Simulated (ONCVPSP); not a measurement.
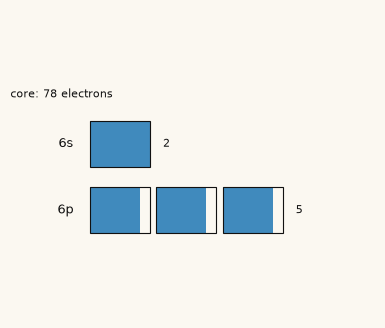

*The valence shells of the reference configuration: a box for each of the 2l + 1 orbitals, shaded by the share of the shell that is filled, with the electron count at the right.*

**Run report: At, pseudopotential generation**

- system: astatine (At, Z = 85), core [Xe] 4f14 5d10, reference valence 6s2 6p5, valence charge 7.
- method: ONCV potential, LDA (Perdew-Zunger), scalar-relativistic, made with ONCVPSP 4.0.1

**Input file**
```
# ATOM AND REFERENCE CONFIGURATION
# atsym  z   nc   nv     iexc    psfile
  At 85.00   13    2        3      upf
#
#   n    l    f
    1    0    2.00
    2    0    2.00
    2    1    6.00
    3    0    2.00
    3    1    6.00
    3    2   10.00
    4    0    2.00
    4    1    6.00
    4    2   10.00
    4    3   14.00
    5    0    2.00
    5    1    6.00
    5    2   10.00
    6    0    2.00
    6    1    5.00
#
# PSEUDOPOTENTIAL AND OPTIMIZATION
# lmax
    2
#
#   l,   rc,      ep,       ncon, nbas, qcut
    0    1.40    0.00    3    6    5.70
    1    2.15    0.00    4    9    4.40
    2    1.70    0.40    4    8    6.60
#
# LOCAL POTENTIAL
# lloc, lpopt,  rc(5),   dvloc0
    4    5    0.95   -1.00
#
# VANDERBILT-KLEINMAN-BYLANDER PROJECTORs
# l, nproj, debl
    0    2    4.00
    1    2    0.40
    2    1    2.10
#
# MODEL CORE CHARGE
# icmod, fcfact, rcfact
    0    0.00    0.00
#
# LOG DERIVATIVE ANALYSIS
# epsh1, epsh2, depsh
   -2.00    5.00    0.02
#
# OUTPUT GRID
# rlmax, drl
    6.00    0.01
#
# TEST CONFIGURATIONS
# ncnf
    4
# nvcnf
#   n    l    f
    2
    6    0    2.00
    6    1    4.00
#
    2
    6    0    2.00
    6    1    3.00
#
    2
    6    0    2.00
    6    1    2.00
#
    2
    6    0    2.00
    6    1    1.00
#
```

Hardware: 1 CPU thread, shared host.

Command:
```bash
oncvpsp.x < At.dat > At.out
```

**The program's output (extracts)**
```
ONCVPSP  (Optimized Norm-Conservinng Vanderbilt PSeudopotential)
scalar-relativistic version 4.0.1

#   n    l    f        energy (Ha)
    1    0    2.00    -3.5231932E+03
    2    0    2.00    -6.3876335E+02
    2    1    6.00    -5.4329971E+02
    3    0    2.00    -1.5583783E+02
    3    1    6.00    -1.2876768E+02
    3    2   10.00    -1.0242639E+02
    4    0    2.00    -3.6674335E+01
    4    1    6.00    -2.7810168E+01
    4    2   10.00    -1.7952850E+01
    4    3   14.00    -7.1607614E+00
    5    0    2.00    -6.8622200E+00
    5    1    6.00    -4.2961570E+00
    5    2   10.00    -1.4602102E+00
    6    0    2.00    -7.2260776E-01
    6    1    5.00    -2.5188985E-01

Reference configufation results
  iterations    24
  all-electron total energy (Ha)   -2.28559670D+04

Begin loop to  construct optimized pseudo wave functions
and semi-local pseudopoentials for all angular momenta

   Wellstate for l =  0  n =  8
     eigenvalue =   3.2774
     asymptotic potential =   3.7774
     half-point radius =  3.0452

Calculating optimized projector #   1

 for l=   0

    Fraction of norm inside rc  0.176045
    Optimizing pswf for qcut=   5.70 a_B^-1,  ecut=  16.24 Ha
    Residual kinetic energy error=  1.62D-04 Ha
 ERROR pspot:  first pseudo wave function has node,          program will stop
 ERROR pspot: try changing psp parameters for this l
```

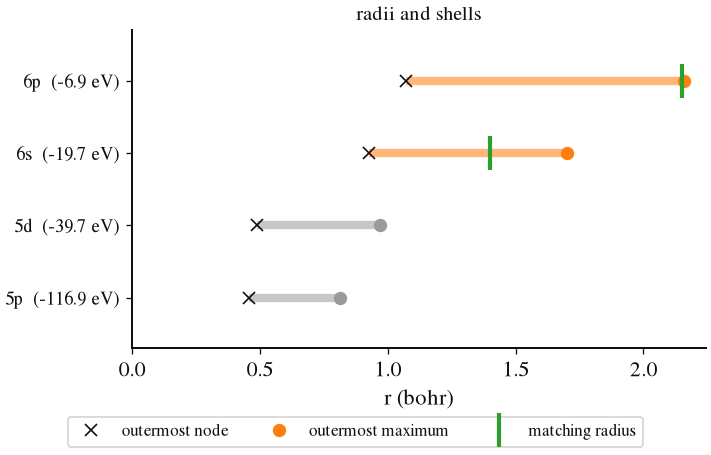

*Outer shells of the all-electron reference atom: each bar runs from the outermost node (or the nucleus) to the outermost maximum of u(r); the tick is the radius chosen for the pseudo-wave. Shells without a tick have no pseudo-wave of their own. Levels, nodes and maxima are from ld1.x, scalar-relativistic.*

- Radii against the shells: 6s: 1.40 bohr, between node and maximum; 6p: 2.15 bohr, between node and maximum.

**What the run reported**

| quantity | value |
| --- | --- |
| outcome | ended with an error |

**Diagnosis**

The generator stopped with the message “ERROR pspot: first pseudo wave function has node, program will stop”. In words: the optimised pseudo-wave of the first projector has a node, so the radial equation cannot be inverted for a potential. It was at work on the s channel when it stopped.

The ONCVPSP run behind this lasted 0.34 s of wall time on one thread (processor not recorded).
